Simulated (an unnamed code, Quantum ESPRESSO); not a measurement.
# blue phosphorene, 1 layer: biaxial strain by an ASE script, part 2 of 2

Wanted: deformation of the bands of blue phosphorene, 1 layer, driven from Python.

Quantum ESPRESSO 7.5; plane-wave DFT, PBE, GBRV ultrasoft pseudopotentials; geometry by the unnamed code with PAW datasets.

So far. Step 2 (Geometry from the unnamed code): Little changed from the start: no atom moved by 0.005 Å and no cell edge by 0.1 %.

## Step 3: The script

Under ESM bc1 levels count from the vacuum, or from the mean of the two vacuum levels where the sheet has a dipole, so band edges at unlike strains can be compared.

Level of this step: plane-wave DFT, PBE, GBRV ultrasoft pseudopotentials (Quantum ESPRESSO 7.5).

Input file run.py:

```python
import json
import numpy as np
from ase import Atoms
from ase.calculators.espresso import Espresso, EspressoProfile

profile = EspressoProfile(command='mpirun -n 2 pw.x -nk 2', pseudo_dir='../pseudo')
pseudopotentials = {'P': 'p_pbe_v1.5.uspp.F.UPF'}
system = {'ecutwfc': 40, 'ecutrho': 200, 'occupations': 'smearing', 'smearing': 'fd', 'degauss': 0.002}


def calculator(name, kpts, **extra):
    data = dict(control=dict(tprnfor=True, verbosity='high', disk_io='none'),
                system=system | extra,
                electrons=dict(conv_thr=1e-09, mixing_beta=0.4, mixing_mode='plain',
                               electron_maxstep=100))
    return Espresso(profile=profile, directory=name, pseudopotentials=pseudopotentials, kpts=kpts, input_data=data)


def centre(atoms):
    z = atoms.positions[:, 2]
    atoms.positions[:, 2] -= (z.max() + z.min()) / 2  # ESM wants the slab about z = 0
    return atoms

sheet = Atoms(
    ['P', 'P'],
    scaled_positions=[
        [0.6666666667, 0.3333333333, 0.4617630531],
        [0.3333333333, 0.6666666667, 0.5382369469]],
    cell=[
        [3.279537699971, 0.000000000000, 0.000000000000],
        [-1.639768849986, 2.840162960844, 0.000000000000],
        [0.000000000000, 0.000000000000, 16.240000000000]],
    pbc=True)

rows = []
for strain in [-0.03, -0.015, 0.0, 0.015, 0.03]:
    atoms = sheet.copy()
    atoms.set_cell(sheet.cell.array * [[1 + strain], [1 + strain], [1]], scale_atoms=True)
    atoms = centre(atoms)
    atoms.calc = calculator(f's{strain:+.3f}', (12, 12, 1), assume_isolated='esm', esm_bc='bc1', nbnd=9)
    energy = atoms.get_potential_energy()
    levels = np.array([atoms.calc.get_eigenvalues(kpt=i) for i in range(len(atoms.calc.get_ibz_k_points()))])
    top, bottom = levels[:, 4].max(), levels[:, 5].min()
    direct = (levels[:, 5] - levels[:, 4]).min()
    rows.append([strain, energy, top, bottom, direct])
    print(f'strain {strain:+.3f}: E = {energy:.5f} eV, valence top {top:.3f}, conduction bottom {bottom:.3f}, '
          f'gap {bottom - top:.3f}, least direct gap {direct:.3f} eV')

x, energy, top, bottom, direct = np.array(rows).T
area = np.linalg.norm(np.cross(*sheet.cell[:2]))
stiffness = np.polyfit(x, energy, 2)[0] / area * 16.0218  # C11 + C12, heights clamped
print(f'valence and conduction edges move by {np.polyfit(x, top, 1)[0]:.2f} and {np.polyfit(x, bottom, 1)[0]:.2f} eV per unit biaxial strain')
print(f'C11 + C12 with clamped heights: {stiffness:.1f} N/m')
json.dump(dict(rows=rows, stiffness=stiffness), open('result.json', 'w'))
```

Started as:

```bash
$ OMP_NUM_THREADS=1 python run.py
```

The program printed:

```text
strain -0.030: E = -422.16351 eV, valence top -6.011, conduction bottom -4.154, gap 1.857, least direct gap 2.295 eV
strain -0.015: E = -422.20382 eV, valence top -6.160, conduction bottom -4.189, gap 1.971, least direct gap 2.246 eV
strain +0.000: E = -422.21689 eV, valence top -6.172, conduction bottom -4.232, gap 1.940, least direct gap 2.204 eV
strain +0.015: E = -422.20564 eV, valence top -6.148, conduction bottom -4.266, gap 1.882, least direct gap 2.168 eV
strain +0.030: E = -422.17268 eV, valence top -6.112, conduction bottom -4.295, gap 1.818, least direct gap 2.066 eV
valence and conduction edges move by -1.28 and -2.39 eV per unit biaxial strain
C11 + C12 with clamped heights: 93.3 N/m
```

The input that ASE wrote for the first run, and its log:

```
&CONTROL
   verbosity        = 'high'
   tprnfor          = .true.
   disk_io          = 'none'
   pseudo_dir       = '../pseudo'
/
&SYSTEM
   nbnd             = 9
   ecutwfc          = 40
   ecutrho          = 200
   occupations      = 'smearing'
   degauss          = 0.002
   smearing         = 'fd'
   assume_isolated  = 'esm'
   esm_bc           = 'bc1'
   ntyp             = 1
   nat              = 2
   ibrav            = 0
/
&ELECTRONS
   electron_maxstep = 100
   conv_thr         = 1e-09
   mixing_mode      = 'plain'
   mixing_beta      = 0.4
/
&IONS
/
&CELL
/
&FCP
/
&RISM
/
ATOMIC_SPECIES
P 30.973761998 p_pbe_v1.5.uspp.F.UPF

K_POINTS automatic
12 12 1  0 0 0

CELL_PARAMETERS angstrom
3.18115156897187 0.00000000000000 0.00000000000000
-1.59057578448642 2.75495807201868 0.00000000000000
0.00000000000000 0.00000000000000 16.24000000000000

ATOMIC_POSITIONS angstrom
P 1.5905757846 0.9183193572 -0.6209680177  
P -0.0000000002 1.8366387148 0.6209680177
```

```text
Program PWSCF v.7.5 starts
[citation notice left out]

     Parallel version (MPI & OpenMP), running on       2 processor cores
     Number of MPI processes:                 2
     Threads/MPI process:                     1

     MPI processes distributed on     1 nodes
[... 1 line left out ...]

Warning: card &CELL ignored
Warning: card &FCP ignored
Warning: card &RISM ignored

     Current dimensions of program PWSCF are:
     Max number of different atomic species (ntypx) = 10
     Max number of k-points (npk) =  40000
     Max angular momentum in pseudopotentials (lmaxx) =  4
     Message from routine setup:
     using ibrav=0 with symmetry is DISCOURAGED, use correct ibrav instead

     K-points division:     npool     =       2
     Subspace diagonalization in iterative solution of the eigenvalue problem:
     a serial algorithm will be used

     G-vector sticks info
     --------------------
     sticks:   dense  smooth     PW     G-vecs:    dense   smooth      PW
     Sum         499     397    121                46033    32715    5625

     Using Slab Decomposition

     bravais-lattice index     =            0
     lattice parameter (alat)  =       6.0115  a.u.
     unit-cell volume          =     960.4660 (a.u.)^3
     number of atoms/cell      =            2
     number of atomic types    =            1
     number of electrons       =        10.00
     number of Kohn-Sham states=            9
     kinetic-energy cutoff     =      40.0000  Ry
     charge density cutoff     =     200.0000  Ry
     scf convergence threshold =      1.0E-09
     mixing beta               =       0.4000
     number of iterations used =            8  plain     mixing
     Exchange-correlation=  SLA  PW   PBX  PBC
                           (   1   4   3   4   0   0   0)

     Effective Screening Medium Method
     =================================
     Boundary Conditions: Vacuum-Slab-Vacuum
     total charge in unit cell        =   0.0000
     grid points for fit at edges     =        4

[... 10 lines left out ...]
     PseudoPot. # 1 for P  read from file:
     ../pseudo/p_pbe_v1.5.uspp.F.UPF
     Pseudo is Ultrasoft + core correction, Zval =  5.0
     Generated by new atomic code, or converted to UPF format
     Using radial grid of  903 points,  6 beta functions with:
                l(1) =   0
                l(2) =   0
                l(3) =   1
                l(4) =   1
                l(5) =   2
                l(6) =   2
     Q(r) pseudized with  8 coefficients,  rinner =    1.300   1.300   1.300
                                                       1.300   1.300

     atomic species   valence    mass     pseudopotential
     P                 5.00    30.97376     P ( 1.00)

     12 Sym. Ops., with inversion, found

                                    s                        frac. trans.

      isym =  1     identity

[... 410 lines left out ...]
------------------
[... 1 line left out ...]

     negative rho (up, down):  1.473E-04 0.000E+00

[... 1 line left out ...]

     total energy              =     -31.02844816 Ry
     estimated scf accuracy    <          2.7E-09 Ry

     iteration # 14     ecut=    40.00 Ry     beta= 0.40
[... 1 line left out ...]

[... 1 line left out ...]
------------------
[... 1 line left out ...]

     negative rho (up, down):  1.474E-04 0.000E+00

[... 1 line left out ...]

     End of self-consistent calculation

          k = 0.0000 0.0000 0.0000 (  4057 PWs)   bands (ev):

   -20.8158 -12.8463  -6.8137  -6.0105  -6.0105  -1.9238  -1.9238  -1.5382
    -0.8881

     occupation numbers
     1.0000   1.0000   1.0000   1.0000   1.0000   0.0000   0.0000   0.0000
     0.0000

[... 108 lines left out ...]

     the Fermi energy is    -4.8541 ev

!    total energy              =     -31.02844817 Ry
     estimated scf accuracy    <          2.2E-10 Ry
     smearing contrib. (-TS)   =      -0.00000000 Ry
     internal energy E=F+TS    =     -31.02844817 Ry

     The total energy is F=E-TS. E is the sum of the following terms:
     one-electron contribution =      80.64256979 Ry
     hartree contribution      =     -39.91918520 Ry
     xc contribution           =     -11.84276734 Ry
     ewald contribution        =     -59.90906541 Ry

     convergence has been achieved in  14 iterations

     negative rho (up, down):  1.474E-04 0.000E+00

     Forces acting on atoms (cartesian axes, Ry/au):

     atom    1 type  1   force =     0.00000000    0.00000000   -0.01496376
     atom    2 type  1   force =     0.00000000    0.00000000    0.01496376
     The non-local contrib.  to forces
     atom    1 type  1   force =     0.00000000   -0.00000000    0.33694046
     atom    2 type  1   force =     0.00000000    0.00000000   -0.33694046
     The ionic contribution  to forces
     atom    1 type  1   force =    -0.00000000    0.00000000   -8.58633104
     atom    2 type  1   force =     0.00000000   -0.00000000    8.58633104
     The local contribution  to forces
     atom    1 type  1   force =    -0.00000000    0.00000000    8.25329973
     atom    2 type  1   force =     0.00000000   -0.00000000   -8.25329925
     The core correction contribution to forces
     atom    1 type  1   force =     0.00000000   -0.00000000   -0.01888178
     atom    2 type  1   force =    -0.00000000    0.00000000    0.01888178
     The Hubbard contrib.    to forces
     atom    1 type  1   force =     0.00000000    0.00000000    0.00000000
     atom    2 type  1   force =     0.00000000    0.00000000    0.00000000
     The SCF correction term to forces
     atom    1 type  1   force =    -0.00000000    0.00000000    0.00000911
     atom    2 type  1   force =     0.00000000   -0.00000000   -0.00000911

     Total force =     0.021162     Total SCF correction =     0.000013
     Message from routine punch:
     Nothing written, as per user request (disk_io='none')

[... 1 line left out ...]

[... 1 line left out ...]

[... 1 line left out ...]

[... 3 lines left out ...]

[... 1 line left out ...]

[... 2 lines left out ...]

[... 1 line left out ...]

[... 1 line left out ...]

=------------------------------------------------------------------------------=
   JOB DONE.
=------------------------------------------------------------------------------=
```

This step gave:

| Property | Result |
| --- | --- |
| biaxial stiffness | 93.31 N/m |

Band edge from the vacuum level against biaxial strain:

```
biaxial strain (%)  valence top (eV)  conduction bottom (eV)
             -3.00             -6.01                   -4.15
             -1.50             -6.16                   -4.19
              0.00             -6.17                   -4.23
              1.50             -6.15                   -4.27
              3.00             -6.11                   -4.29
```

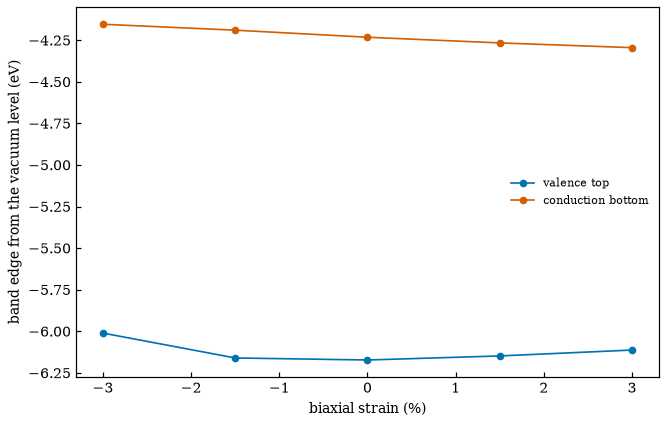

Band edge from the vacuum level, plotted against biaxial strain.

The gap by biaxial strain:

```
biaxial strain (%)  on the mesh (eV)  least direct (eV)
             -3.00              1.86               2.30
             -1.50              1.97               2.25
              0.00              1.94               2.20
              1.50              1.88               2.17
              3.00              1.82               2.07
```

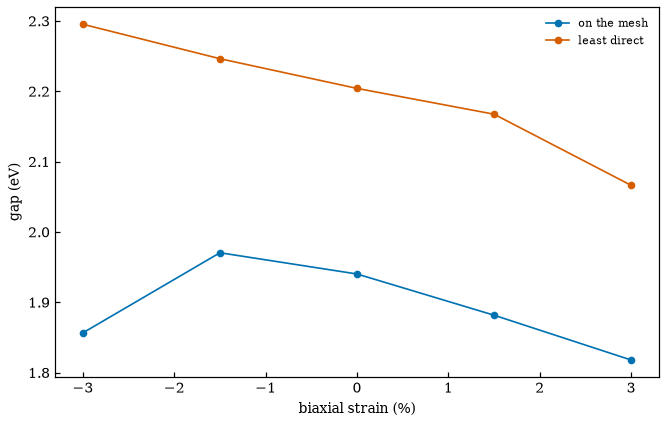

Gap against biaxial strain.

Table of energy over the lowest by biaxial strain:

```
biaxial strain (%)  energy over the lowest (meV)
             -3.00                          53.4
             -1.50                          13.1
              0.00                             0
              1.50                          11.2
              3.00                          44.2
```

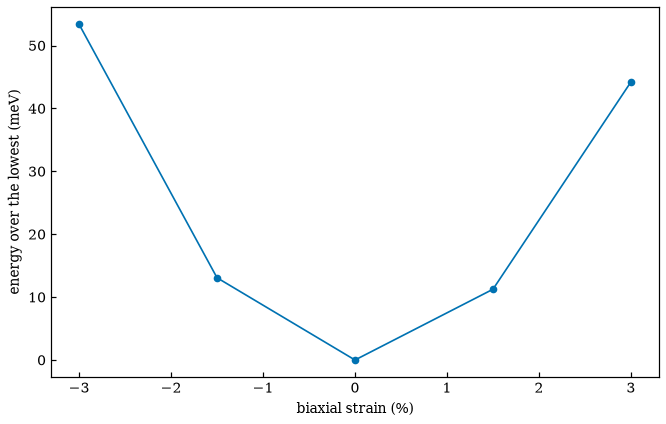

Energy over the lowest, plotted against biaxial strain.

## Step 4: Running the series: LDA, GBRV ultrasoft

Level of this step: plane-wave DFT, LDA, GBRV ultrasoft pseudopotentials (Quantum ESPRESSO 7.5).

run.py is the input of step 3 with these lines changed:

```diff
@@ -6,3 +6,3 @@
 profile = EspressoProfile(command='mpirun -n 2 pw.x -nk 2', pseudo_dir='../pseudo')
-pseudopotentials = {'P': 'p_pbe_v1.5.uspp.F.UPF'}
+pseudopotentials = {'P': 'p_lda_v1.5.uspp.F.UPF'}
 system = {'ecutwfc': 40, 'ecutrho': 200, 'occupations': 'smearing', 'smearing': 'fd', 'degauss': 0.002}
```

Started as:

```bash
$ OMP_NUM_THREADS=1 python run.py
```

The program printed:

```text
strain -0.030: E = -423.20346 eV, valence top -6.216, conduction bottom -4.442, gap 1.774, least direct gap 2.176 eV
strain -0.015: E = -423.20840 eV, valence top -6.362, conduction bottom -4.492, gap 1.870, least direct gap 2.124 eV
strain +0.000: E = -423.18750 eV, valence top -6.356, conduction bottom -4.535, gap 1.821, least direct gap 2.080 eV
strain +0.015: E = -423.14382 eV, valence top -6.329, conduction bottom -4.570, gap 1.759, least direct gap 2.042 eV
strain +0.030: E = -423.07956 eV, valence top -6.303, conduction bottom -4.598, gap 1.705, least direct gap 1.955 eV
valence and conduction edges move by -0.94 and -2.60 eV per unit biaxial strain
C11 + C12 with clamped heights: 88.0 N/m
```

Numbers from this step:

- biaxial stiffness: 88.01 N/m

Band edge from the vacuum level against biaxial strain:

```
biaxial strain (%)  valence top (eV)  conduction bottom (eV)
             -3.00             -6.22                   -4.44
             -1.50             -6.36                   -4.49
              0.00             -6.36                   -4.54
              1.50             -6.33                   -4.57
              3.00             -6.30                   -4.60
```

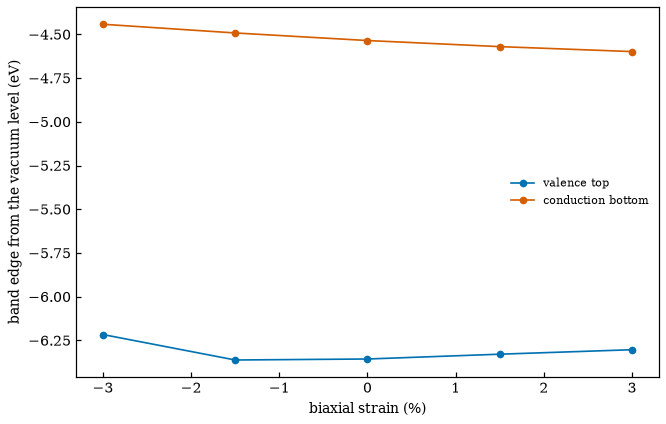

Band edge from the vacuum level against biaxial strain.

Gap against biaxial strain:

```
biaxial strain (%)  on the mesh (eV)  least direct (eV)
             -3.00              1.77               2.18
             -1.50              1.87               2.12
              0.00              1.82               2.08
              1.50              1.76               2.04
              3.00              1.70               1.95
```

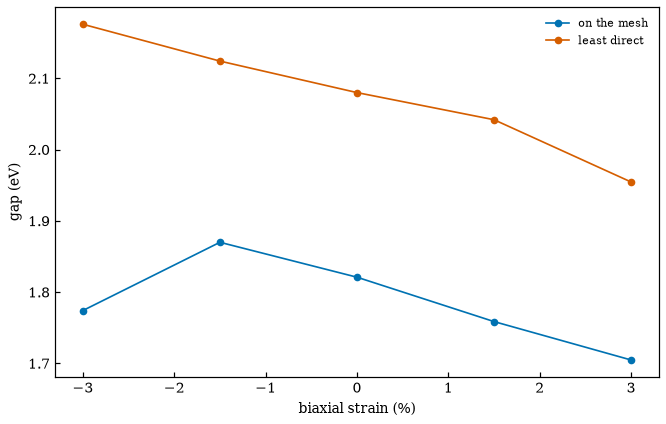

Gap, plotted against biaxial strain.

The energy over the lowest by biaxial strain:

```
biaxial strain (%)  energy over the lowest (meV)
             -3.00                          4.93
             -1.50                             0
              0.00                          20.9
              1.50                          64.6
              3.00                           129
```

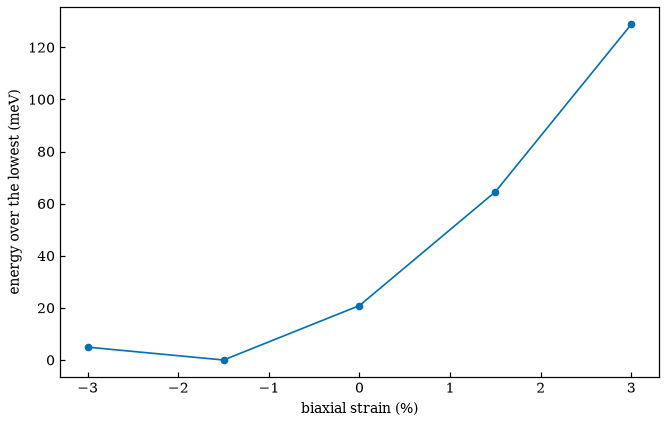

Energy over the lowest, plotted against biaxial strain.

## Step 5: The arithmetic

Under equal strain ε in the plane, E = A (C11 + C12) ε². From the points at ±1.5 %: d²E/dε² = (13.08 + 11.25 − 2 × 0.00) meV / 0.015² = 108 eV, and 108/(2 × 9.314 Å²) × 16.02 = 93 N/m.

## Step 6: What came out

* C11 + C12, heights clamped, PBE, GBRV ultrasoft: 93 N/m
* gap on the mesh at zero strain, PBE, GBRV ultrasoft: 1.94 eV
* valence top below the vacuum at zero strain, PBE, GBRV ultrasoft: 6.17 eV
* shift of the conduction bottom per unit biaxial strain, PBE, GBRV ultrasoft: -2.4 eV
* C11 + C12, heights clamped, LDA, GBRV ultrasoft: 88 N/m
* gap on the mesh at zero strain, LDA, GBRV ultrasoft: 1.82 eV
* valence top below the vacuum at zero strain, LDA, GBRV ultrasoft: 6.36 eV
* shift of the conduction bottom per unit biaxial strain, LDA, GBRV ultrasoft: -2.6 eV

**Reading.** The sheet's biaxial stiffness comes to 93 N/m and its gap at zero strain to 1.94 eV (PBE, GBRV ultrasoft). From −3 % to +3 % the gap on the mesh goes from 1.86 to 1.82 eV, through a peak of 1.97 eV; it is indirect at every strain. The valence top bends along the series, so the script's straight-line slope describes it poorly. Heights are clamped under strain, which makes a sheet with several atomic planes too stiff. Zero strain is the PBE cell; under LDA the energy is lowest near -2.0 %, so its stiffness is taken away from its own minimum. Semilocal gaps are too small.

[Logs are printed without paths, hosts, clocks, repeated set-up lines and the standing remarks that a program may print on its own settings, such as how far it seeks lower states.]

[Hosts, paths, dates, database ids (printed as entryN), source tags and the programs' standing remarks are cut or masked in the printed files.]

[Maps of the electrostatic potential energy from the unnamed code leave out the sawtooth potential of an applied field or a dipole correction, so their vacuum need not be flat; planar profiles and work functions include it.]
